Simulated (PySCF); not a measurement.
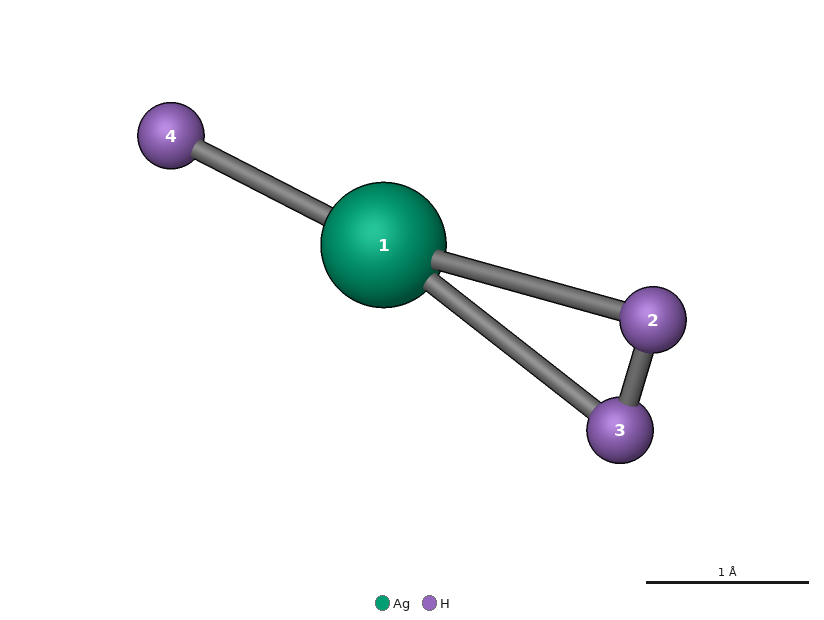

Numbered structure. Charge 0, singlet. The computed structure is the end point of a PBE0/def2-TZVP with core potentials optimisation.

List the bonds and their lengths.

```json
{"bond": "Ag1–H2", "length (Å)": "1.968"}
{"bond": "Ag1–H3", "length (Å)": "1.968"}
{"bond": "Ag1–H4", "length (Å)": "1.621"}
{"bond": "H2–H3", "length (Å)": "0.772"}
```

The search tried a few shapes and spins; others may lie lower.

The calculation behind this (4 atoms in its input) took 7.9 s of wall time on 4 threads (processor not recorded).
